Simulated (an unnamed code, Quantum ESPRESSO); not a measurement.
# 2H-ZrCl2, 1 layer: biaxial strain by an ASE script, part 2 of 2

How do the band edges of 2H-ZrCl2, 1 layer move against the vacuum when the sheet is stretched?

Quantum ESPRESSO 7.5; plane-wave DFT, PBE, GBRV ultrasoft pseudopotentials; geometry by the unnamed code with PAW datasets.

So far: The starting structure; Relaxation with the unnamed code.

## Step 3: Running the series

Under ESM bc1 levels count from the vacuum, or from the mean of the two vacuum levels where the sheet has a dipole, so band edges at unlike strains can be compared.

Level of this step: plane-wave DFT, PBE, GBRV ultrasoft pseudopotentials (Quantum ESPRESSO 7.5).

Contents of run.py:

```python
import json
import numpy as np
from ase import Atoms
from ase.calculators.espresso import Espresso, EspressoProfile

profile = EspressoProfile(command='mpirun -n 2 pw.x -nk 2', pseudo_dir='../pseudo')
pseudopotentials = {'Cl': 'cl_pbe_v1.4.uspp.F.UPF', 'Zr': 'zr_pbe_v1.uspp.F.UPF'}
system = {'ecutwfc': 40, 'ecutrho': 200, 'occupations': 'smearing', 'smearing': 'fd', 'degauss': 0.002}


def calculator(name, kpts, **extra):
    data = dict(control=dict(tprnfor=True, verbosity='high', disk_io='none'),
                system=system | extra,
                electrons=dict(conv_thr=1e-09, mixing_beta=0.4, mixing_mode='plain',
                               electron_maxstep=100))
    return Espresso(profile=profile, directory=name, pseudopotentials=pseudopotentials, kpts=kpts, input_data=data)


def centre(atoms):
    z = atoms.positions[:, 2]
    atoms.positions[:, 2] -= (z.max() + z.min()) / 2  # ESM wants the slab about z = 0
    return atoms

sheet = Atoms(
    ['Cl', 'Zr', 'Cl'],
    scaled_positions=[
        [0.3333333333, 0.6666666667, 0.4075095699],
        [0.0000000000, 0.0000000000, 0.4999998935],
        [0.3333333333, 0.6666666667, 0.5924905366]],
    cell=[
        [3.412640864231, 0.000000000000, 0.000000000000],
        [-1.706320432116, 2.955433682417, 0.000000000000],
        [0.000000000000, 0.000000000000, 18.508453459900]],
    pbc=True)

rows = []
for strain in [-0.03, -0.015, 0.0, 0.015, 0.03]:
    atoms = sheet.copy()
    atoms.set_cell(sheet.cell.array * [[1 + strain], [1 + strain], [1]], scale_atoms=True)
    atoms = centre(atoms)
    atoms.calc = calculator(f's{strain:+.3f}', (12, 12, 1), assume_isolated='esm', esm_bc='bc1', nbnd=17)
    energy = atoms.get_potential_energy()
    levels = np.array([atoms.calc.get_eigenvalues(kpt=i) for i in range(len(atoms.calc.get_ibz_k_points()))])
    top, bottom = levels[:, 12].max(), levels[:, 13].min()
    direct = (levels[:, 13] - levels[:, 12]).min()
    rows.append([strain, energy, top, bottom, direct])
    print(f'strain {strain:+.3f}: E = {energy:.5f} eV, valence top {top:.3f}, conduction bottom {bottom:.3f}, '
          f'gap {bottom - top:.3f}, least direct gap {direct:.3f} eV')

x, energy, top, bottom, direct = np.array(rows).T
area = np.linalg.norm(np.cross(*sheet.cell[:2]))
stiffness = np.polyfit(x, energy, 2)[0] / area * 16.0218  # C11 + C12, heights clamped
print(f'valence and conduction edges move by {np.polyfit(x, top, 1)[0]:.2f} and {np.polyfit(x, bottom, 1)[0]:.2f} eV per unit biaxial strain')
print(f'C11 + C12 with clamped heights: {stiffness:.1f} N/m')
json.dump(dict(rows=rows, stiffness=stiffness), open('result.json', 'w'))
```

Command:

```
> OMP_NUM_THREADS=1 python run.py
```

The program printed:

```text
strain -0.030: E = -2259.91114 eV, valence top -3.917, conduction bottom -2.957, gap 0.961, least direct gap 1.711 eV
strain -0.015: E = -2259.96828 eV, valence top -3.980, conduction bottom -2.986, gap 0.994, least direct gap 1.646 eV
strain +0.000: E = -2259.98605 eV, valence top -4.040, conduction bottom -3.018, gap 1.022, least direct gap 1.585 eV
strain +0.015: E = -2259.96885 eV, valence top -4.100, conduction bottom -3.054, gap 1.046, least direct gap 1.525 eV
strain +0.030: E = -2259.92068 eV, valence top -4.159, conduction bottom -3.094, gap 1.064, least direct gap 1.432 eV
valence and conduction edges move by -4.02 and -2.29 eV per unit biaxial strain
C11 + C12 with clamped heights: 123.9 N/m
```

The input that ASE wrote for the first run, and its log:

```
&CONTROL
   verbosity        = 'high'
   tprnfor          = .true.
   disk_io          = 'none'
   pseudo_dir       = '../pseudo'
/
&SYSTEM
   nbnd             = 17
   ecutwfc          = 40
   ecutrho          = 200
   occupations      = 'smearing'
   degauss          = 0.002
   smearing         = 'fd'
   assume_isolated  = 'esm'
   esm_bc           = 'bc1'
   ntyp             = 2
   nat              = 3
   ibrav            = 0
/
&ELECTRONS
   electron_maxstep = 100
   conv_thr         = 1e-09
   mixing_mode      = 'plain'
   mixing_beta      = 0.4
/
&IONS
/
&CELL
/
&FCP
/
&RISM
/
ATOMIC_SPECIES
Cl 35.45 cl_pbe_v1.4.uspp.F.UPF
Zr 91.224 zr_pbe_v1.uspp.F.UPF

K_POINTS automatic
12 12 1  0 0 0

CELL_PARAMETERS angstrom
3.31026163830407 0.00000000000000 0.00000000000000
-1.65513081915252 2.86677067194449 0.00000000000000
0.00000000000000 0.00000000000000 18.50845345990000

ATOMIC_POSITIONS angstrom
Cl -0.0000000002 1.9111804481 -1.7118558066  
Zr 0.0000000000 0.0000000000 -0.0000029567  
Cl -0.0000000002 1.9111804481 1.7118558066
```

```text
Program PWSCF v.7.5 starts
[citation notice left out]

     Parallel version (MPI & OpenMP), running on       2 processor cores
     Number of MPI processes:                 2
     Threads/MPI process:                     1

     MPI processes distributed on     1 nodes
[... 1 line left out ...]

Warning: card &CELL ignored
Warning: card &FCP ignored
Warning: card &RISM ignored

     Current dimensions of program PWSCF are:
     Max number of different atomic species (ntypx) = 10
     Max number of k-points (npk) =  40000
     Max angular momentum in pseudopotentials (lmaxx) =  4
     Message from routine setup:
     using ibrav=0 with symmetry is DISCOURAGED, use correct ibrav instead

     K-points division:     npool     =       2
     Subspace diagonalization in iterative solution of the eigenvalue problem:
     a serial algorithm will be used

     G-vector sticks info
     --------------------
     sticks:   dense  smooth     PW     G-vecs:    dense   smooth      PW
     Sum         547     433    127                56623    40617    6719

     Using Slab Decomposition

     bravais-lattice index     =            0
     lattice parameter (alat)  =       6.2555  a.u.
     unit-cell volume          =    1185.2829 (a.u.)^3
     number of atoms/cell      =            3
     number of atomic types    =            2
     number of electrons       =        26.00
     number of Kohn-Sham states=           17
     kinetic-energy cutoff     =      40.0000  Ry
     charge density cutoff     =     200.0000  Ry
     scf convergence threshold =      1.0E-09
     mixing beta               =       0.4000
     number of iterations used =            8  plain     mixing
     Exchange-correlation= SLA  PW   PBE  PBE
                           (   1   4   3   4   0   0   0)

     Effective Screening Medium Method
     =================================
     Boundary Conditions: Vacuum-Slab-Vacuum
     total charge in unit cell        =   0.0000
     grid points for fit at edges     =        4

[... 10 lines left out ...]
     PseudoPot. # 1 for Cl read from file:
     ../pseudo/cl_pbe_v1.4.uspp.F.UPF
     Pseudo is Ultrasoft + core correction, Zval =  7.0
     Generated by new atomic code, or converted to UPF format
     Using radial grid of  909 points,  6 beta functions with:
                l(1) =   0
                l(2) =   0
                l(3) =   1
                l(4) =   1
                l(5) =   2
                l(6) =   2
     Q(r) pseudized with  8 coefficients,  rinner =    1.300   1.300   1.300
                                                       1.300   1.300

     PseudoPot. # 2 for Zr read from file:
     ../pseudo/zr_pbe_v1.uspp.F.UPF
     Pseudo is Ultrasoft + core correction, Zval = 12.0
     Generated by new atomic code, or converted to UPF format
     Using radial grid of  887 points,  6 beta functions with:
                l(1) =   0
[... 558 lines left out ...]

          k = 0.0000 0.0000 0.0000 (  5099 PWs)   bands (ev):

   -53.3965 -31.7498 -31.1527 -31.1527 -21.9365 -21.2580 -11.2778  -9.2233
    -8.4028  -8.4028  -8.1541  -8.1541  -4.6860  -2.6936  -2.6935  -1.7355
    -1.7355

     occupation numbers
     1.0000   1.0000   1.0000   1.0000   1.0000   1.0000   1.0000   1.0000
     1.0000   1.0000   1.0000   1.0000   1.0000   0.0000   0.0000   0.0000
     0.0000

[... 144 lines left out ...]

     the Fermi energy is    -3.4620 ev

!    total energy              =    -166.10041985 Ry
     estimated scf accuracy    <          1.8E-10 Ry
     smearing contrib. (-TS)   =      -0.00000000 Ry
     internal energy E=F+TS    =    -166.10041985 Ry

     The total energy is F=E-TS. E is the sum of the following terms:
     one-electron contribution =     717.65840747 Ry
     hartree contribution      =    -361.29894205 Ry
     xc contribution           =     -36.87652145 Ry
     ewald contribution        =    -485.58336383 Ry

     convergence has been achieved in  23 iterations

     negative rho (up, down):  9.026E-02 0.000E+00

     Forces acting on atoms (cartesian axes, Ry/au):

     atom    1 type  1   force =    -0.00000000    0.00000000   -0.01567442
     atom    2 type  2   force =     0.00000000    0.00000000    0.00000000
     atom    3 type  1   force =     0.00000000    0.00000000    0.01567442
     The non-local contrib.  to forces
     atom    1 type  1   force =    -0.00000000    0.00000000    0.20230089
     atom    2 type  2   force =     0.00000000    0.00000000    0.00000000
     atom    3 type  1   force =     0.00000000    0.00000000   -0.20230089
     The ionic contribution  to forces
     atom    1 type  1   force =     0.00000000   -0.00000000  -47.40862150
     atom    2 type  2   force =    -0.00000000    0.00000000   -0.00002366
     atom    3 type  1   force =     0.00000000   -0.00000000   47.40864516
     The local contribution  to forces
     atom    1 type  1   force =     0.00000000   -0.00000000   47.19411572
     atom    2 type  2   force =    -0.00000000   -0.00000000    0.00039003
     atom    3 type  1   force =     0.00000000   -0.00000000  -47.19411390
     The core correction contribution to forces
     atom    1 type  1   force =    -0.00000000    0.00000000   -0.00347830
     atom    2 type  2   force =     0.00000000   -0.00000000   -0.00001014
     atom    3 type  1   force =    -0.00000000    0.00000000    0.00347830
     The Hubbard contrib.    to forces
     atom    1 type  1   force =     0.00000000    0.00000000    0.00000000
     atom    2 type  2   force =     0.00000000    0.00000000    0.00000000
     atom    3 type  1   force =     0.00000000    0.00000000    0.00000000
     The SCF correction term to forces
     atom    1 type  1   force =    -0.00000000   -0.00000000    0.00002152
     atom    2 type  2   force =    -0.00000000   -0.00000000    0.00000000
     atom    3 type  1   force =    -0.00000000   -0.00000000   -0.00002152

     Total force =     0.022167     Total SCF correction =     0.000030
     Message from routine punch:
     Nothing written, as per user request (disk_io='none')

[... 1 line left out ...]

[... 1 line left out ...]

[... 1 line left out ...]

[... 3 lines left out ...]

[... 1 line left out ...]

[... 2 lines left out ...]

[... 1 line left out ...]

[... 1 line left out ...]

=------------------------------------------------------------------------------=
   JOB DONE.
=------------------------------------------------------------------------------=
```

Numbers from this step:

| Item | Value |
| --- | --- |
| biaxial stiffness | 123.9 N/m |

Table of band edge from the vacuum level by biaxial strain:

```
biaxial strain (%)  valence top (eV)  conduction bottom (eV)
             -3.00             -3.92                   -2.96
             -1.50             -3.98                   -2.99
              0.00             -4.04                   -3.02
              1.50             -4.10                   -3.05
              3.00             -4.16                   -3.09
```

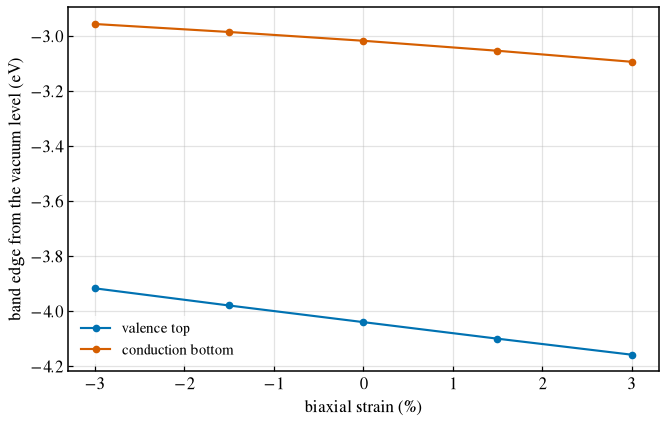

Band edge from the vacuum level, plotted against biaxial strain.

Table of gap by biaxial strain:

```
biaxial strain (%)  on the mesh (eV)  least direct (eV)
             -3.00             0.961               1.71
             -1.50             0.994               1.65
              0.00              1.02               1.58
              1.50              1.05               1.52
              3.00              1.06               1.43
```

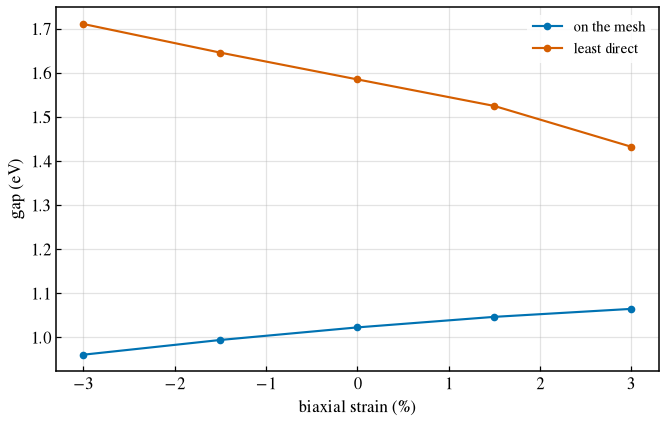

Gap, plotted against biaxial strain.

Table of energy over the lowest by biaxial strain:

```
biaxial strain (%)  energy over the lowest (meV)
             -3.00                          74.9
             -1.50                          17.8
              0.00                             0
              1.50                          17.2
              3.00                          65.4
```

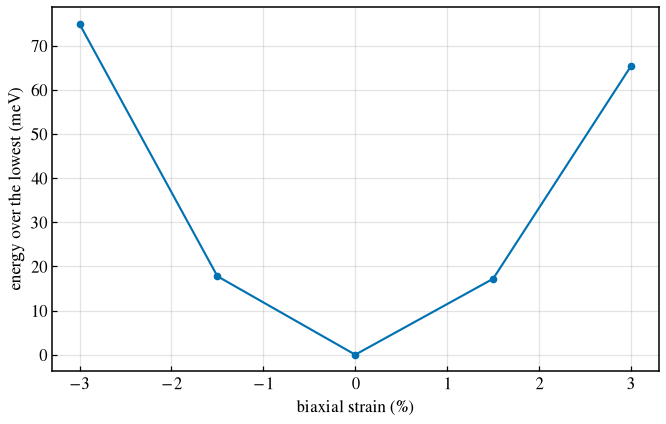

Energy over the lowest against biaxial strain.

## Step 4: Running the series: LDA, GBRV ultrasoft

Level of this step: plane-wave DFT, LDA, GBRV ultrasoft pseudopotentials (Quantum ESPRESSO 7.5).

run.py is the input of step 3 with these lines changed:

```diff
@@ -6,3 +6,3 @@
 profile = EspressoProfile(command='mpirun -n 2 pw.x -nk 2', pseudo_dir='../pseudo')
-pseudopotentials = {'Cl': 'cl_pbe_v1.4.uspp.F.UPF', 'Zr': 'zr_pbe_v1.uspp.F.UPF'}
+pseudopotentials = {'Cl': 'cl_lda_v1.4.uspp.F.UPF', 'Zr': 'zr_lda_v1.uspp.F.UPF'}
 system = {'ecutwfc': 40, 'ecutrho': 200, 'occupations': 'smearing', 'smearing': 'fd', 'degauss': 0.002}
```

Command:

```
> OMP_NUM_THREADS=1 python run.py
```

The program printed:

```text
strain -0.030: E = -2262.12762 eV, valence top -4.153, conduction bottom -3.225, gap 0.928, least direct gap 1.693 eV
strain -0.015: E = -2262.11017 eV, valence top -4.211, conduction bottom -3.249, gap 0.963, least direct gap 1.628 eV
strain +0.000: E = -2262.05643 eV, valence top -4.270, conduction bottom -3.277, gap 0.993, least direct gap 1.566 eV
strain +0.015: E = -2261.97035 eV, valence top -4.326, conduction bottom -3.309, gap 1.018, least direct gap 1.509 eV
strain +0.030: E = -2261.85592 eV, valence top -4.382, conduction bottom -3.345, gap 1.038, least direct gap 1.415 eV
valence and conduction edges move by -3.83 and -2.00 eV per unit biaxial strain
C11 + C12 with clamped heights: 114.1 N/m
```

Read from the output:

- biaxial stiffness: 114.1 N/m

Band edge from the vacuum level against biaxial strain:

```
biaxial strain (%)  valence top (eV)  conduction bottom (eV)
             -3.00             -4.15                   -3.22
             -1.50             -4.21                   -3.25
              0.00             -4.27                   -3.28
              1.50             -4.33                   -3.31
              3.00             -4.38                   -3.34
```

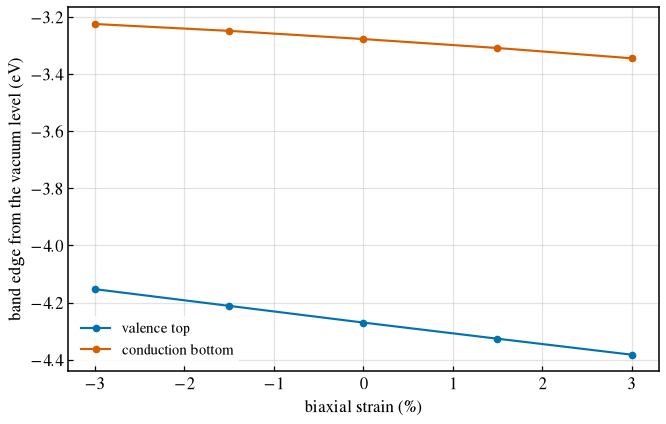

Band edge from the vacuum level, plotted against biaxial strain.

Table of gap by biaxial strain:

```
biaxial strain (%)  on the mesh (eV)  least direct (eV)
             -3.00             0.928               1.69
             -1.50             0.963               1.63
              0.00             0.993               1.57
              1.50              1.02               1.51
              3.00              1.04               1.41
```

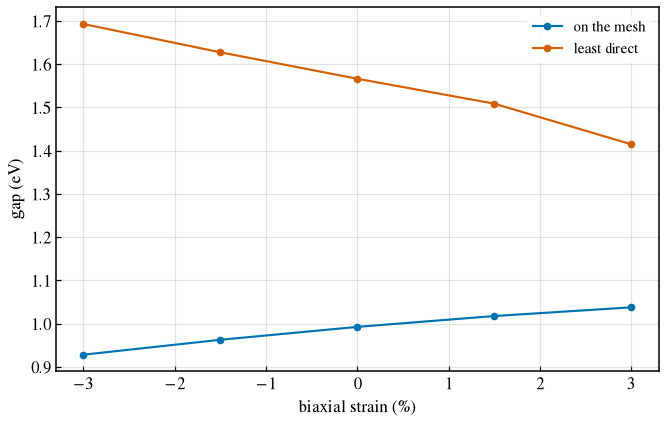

Gap, plotted against biaxial strain.

Table of energy over the lowest by biaxial strain:

```
biaxial strain (%)  energy over the lowest (meV)
             -3.00                             0
             -1.50                          17.4
              0.00                          71.2
              1.50                           157
              3.00                           272
```

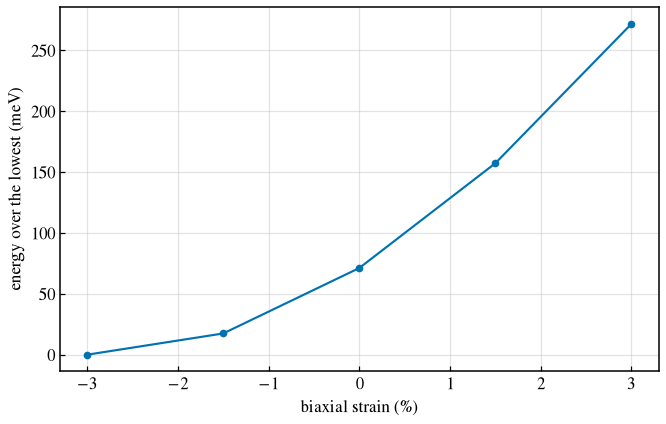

Energy over the lowest against biaxial strain.

## Step 5: A check by hand

Under equal strain ε in the plane, E = A (C11 + C12) ε². From the points at ±1.5 %: d²E/dε² = (17.77 + 17.20 − 2 × 0.00) meV / 0.015² = 155 eV, and 155/(2 × 10.086 Å²) × 16.02 = 123 N/m.

## Step 6: What came out

```
C11 + C12, heights clamped, PBE, GBRV ultrasoft                             : 124 N/m
gap on the mesh at zero strain, PBE, GBRV ultrasoft                         : 1.02 eV
valence top below the vacuum at zero strain, PBE, GBRV ultrasoft            : 4.04 eV
shift of the valence top per unit biaxial strain, PBE, GBRV ultrasoft       : -4.0 eV
shift of the conduction bottom per unit biaxial strain, PBE, GBRV ultrasoft : -2.3 eV
C11 + C12, heights clamped, LDA, GBRV ultrasoft                             : 114 N/m
gap on the mesh at zero strain, LDA, GBRV ultrasoft                         : 0.99 eV
valence top below the vacuum at zero strain, LDA, GBRV ultrasoft            : 4.27 eV
shift of the valence top per unit biaxial strain, LDA, GBRV ultrasoft       : -3.8 eV
shift of the conduction bottom per unit biaxial strain, LDA, GBRV ultrasoft : -2.0 eV
```

What this shows: The sheet's biaxial stiffness comes to 124 N/m and its gap at zero strain to 1.02 eV (PBE, GBRV ultrasoft). From −3 % to +3 % the gap on the mesh goes from 0.96 to 1.06 eV; it is indirect at every strain. Heights are clamped under strain, which makes a sheet with several atomic planes too stiff. Zero strain is the PBE cell; under LDA the energy is lowest at or beyond the end of the range, so its stiffness is taken away from its own minimum. Semilocal gaps are too small. Spin-orbit coupling is left out; depending on the atoms that carry the levels of interest, it can split and shift them by tens to hundreds of meV.

[Logs are printed without paths, hosts, clocks, repeated set-up lines and the standing remarks that a program may print on its own settings, such as how far it seeks lower states.]

[Hosts, paths, dates, database ids (printed as entryN), source tags and the programs' standing remarks are cut or masked in the printed files.]

[Maps of the electrostatic potential energy from the unnamed code leave out the sawtooth potential of an applied field or a dipole correction, so their vacuum need not be flat; planar profiles and work functions include it.]
